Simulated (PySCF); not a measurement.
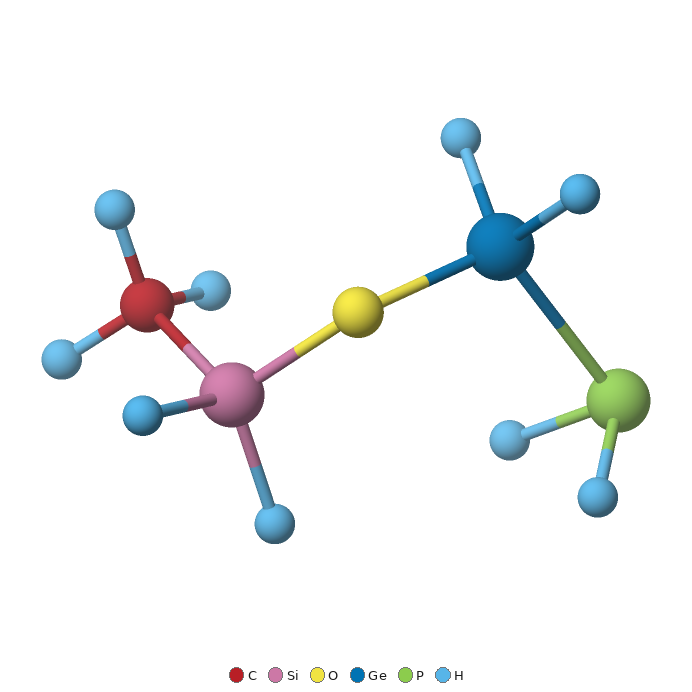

Figure drawn from computed geometries.

The picture shows a molecular structure as a ball-and-stick model.

Description:

It has 14 atoms: 1 carbon, 9 hydrogen, 1 germanium, 1 oxygen, 1 phosphorus and 1 silicon (CH₉GeOPSi). Its SMILES string is `C[SiH2][O][GeH2][PH2]`. Among its groups: Si–H bond, Si–O bond. This geometry has C1 symmetry. Coordination: 1 C tetrahedral; 1 Si tetrahedral; 1 O bent; 1 Ge tetrahedral; 1 P trigonal pyramidal.

Run time: the PBE0-D3(BJ)/def2-SVP geometry optimisation behind this (14 atoms in its input) needed 4.2 min of wall time on one thread (processor not recorded).
